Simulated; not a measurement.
Cl₂H₂OSi···H₂

The calculation's input:

```
crystal:
  periodic: [false, false, false]
  atoms:
    - { symbol: Si, position_ang: [-0.411888, 0.200423, -0.640285] }
    - { symbol: O, position_ang: [0.855875, 0.913286, 0.288989] }
    - { symbol: Cl, position_ang: [0.174381, -1.628591, -1.403912] }
    - { symbol: Cl, position_ang: [-2.098092, -0.063189, 0.523725] }
    - { symbol: H, position_ang: [-0.760921, 1.096085, -1.782851] }
    - { symbol: H, position_ang: [0.790227, -0.893576, 1.67065] }
    - { symbol: H, position_ang: [0.302489, -1.363467, 1.480235] }
    - { symbol: H, position_ang: [1.147928, 1.739028, -0.13655] }
basis:
  gaussian: { orbitals: def2-SVP }
hamiltonian:
  xc: revpbe
  dispersion: d4
relax:
  f_tol: 0.03
  max_steps: 50
output:
  orbitals: {}
```

Launched as:

```sh
dft run input.yaml --threads 2 --pin off --max-ram 3072MiB --backend cpu --events-out ev --progress --plain --runs-dir out
```

The fields are those of the relaxed geometry.

Level of theory: RKS revPBE-D4/def2-SVP.

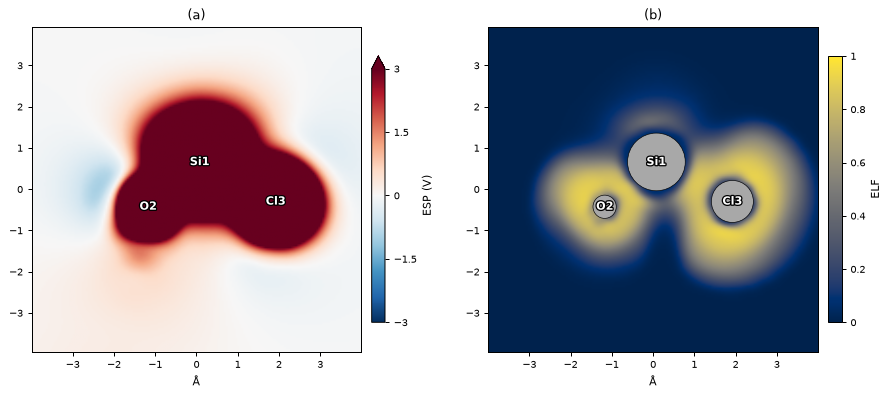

Figure 1. (a) electrostatic potential; (b) electron localisation function on the plane of atoms O2, Si1 and Cl3. Grey discs cover the atomic cores in the ELF map.

Interpret the plot.

Answer.
- Atoms in the plane: Si, O and Cl.
- Si–O (1.66 Å): the ELF peaks at about 0.85 between the atoms: a polar covalent bond.
- Si–Cl (2.08 Å): the ELF peaks at about 0.85 between the atoms (a polar covalent bond).
- The ELF also peaks beside Cl3 and O2, away from the bonds: lone-pair regions.
- Outside the dense part of the complex the potential is most negative (−1.0 V) near O2.

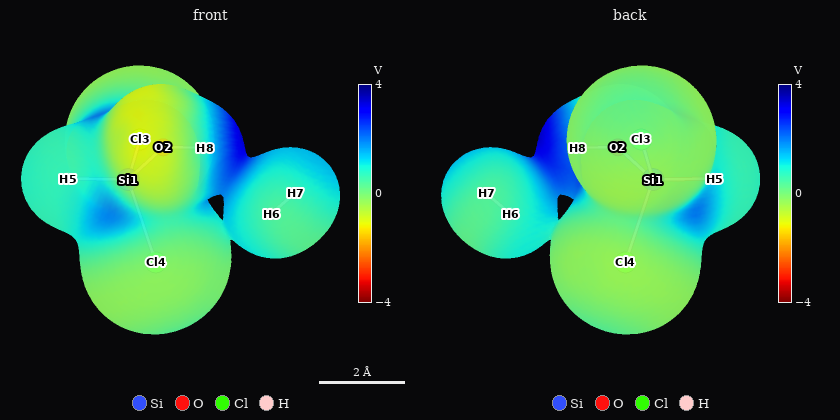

Figure 2. The molecular electrostatic potential painted on the density surface at 0.004 e/bohr³, seen from the front and from behind; red is negative and blue positive.

Which sites attract a positive test charge, and which a negative one?

Answer. A positive charge is drawn to the negative regions and a negative charge to the positive ones. The most negative region (about −1.1 V) lies over O2, the most positive (about +3.2 V) over H8. Cl3 shows a σ-hole: about +0.3 V at the tip opposite its bond, against about −0.2 V on its flanks. O2 is a likely acceptor of a hydrogen bond.

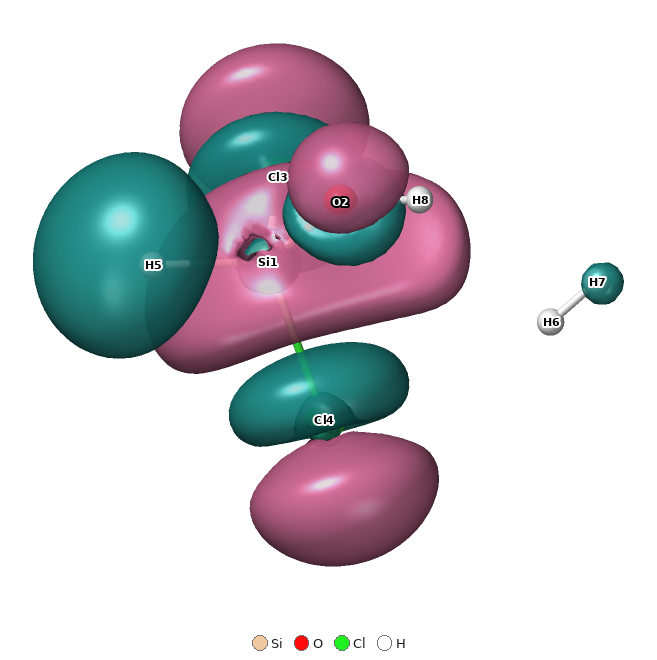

Figure 3. One frontier orbital at ±0.06 Å⁻³ᐟ² (teal and pink are the two phases), seen at a tilt.

Which orbital is it: HOMO or LUMO?

Answer. The LUMO, at −0.34 eV. It lies mainly on Si1 (about 35 %), Cl4 (about 25 %), Cl3 (about 20 %), H5 (about 10 %) and O2 (about 5 %).

Cost: the revPBE-D4/def2-SVP relaxation behind this (8 atoms in its input) took 67 s (wall time) on 2 threads of Arm Neoverse V1, with a peak memory of 0.13 GiB. The host was shared, so the time is rough. The program was a development build.
